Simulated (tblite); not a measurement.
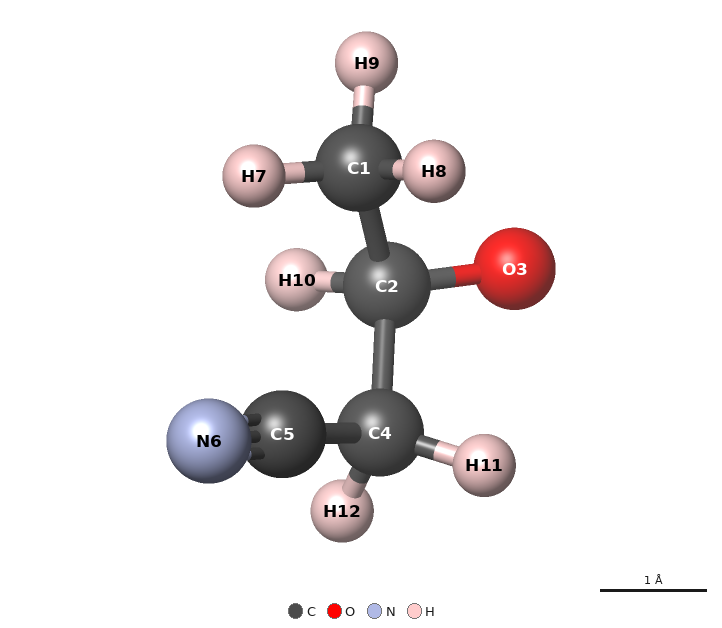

The atoms are numbered. The species has charge −1 and is a spin singlet. Geometry: a distorted geometry made from a computed force field or distance geometry start structure, not a minimum.

Which atoms are bonded, and how long are the bonds?

```csv
bond,length (Å),order
C1–C2,1.542,single
C1–H7,1.089,single
C1–H8,1.106,single
C1–H9,1.100,single
C2–O3,1.305,single
C2–C4,1.556,single
C2–H10,1.106,single
C4–C5,1.490,single
C4–H11,1.090,single
C4–H12,1.094,single
C5–N6,1.154,triple
```

Time and hardware: the GFN2-xTB geometry optimisation behind this (12 atoms in its input) needed 0.19 s on one thread of Arm Neoverse V1, with a peak memory of 0.18 GiB. The host was shared with other jobs.
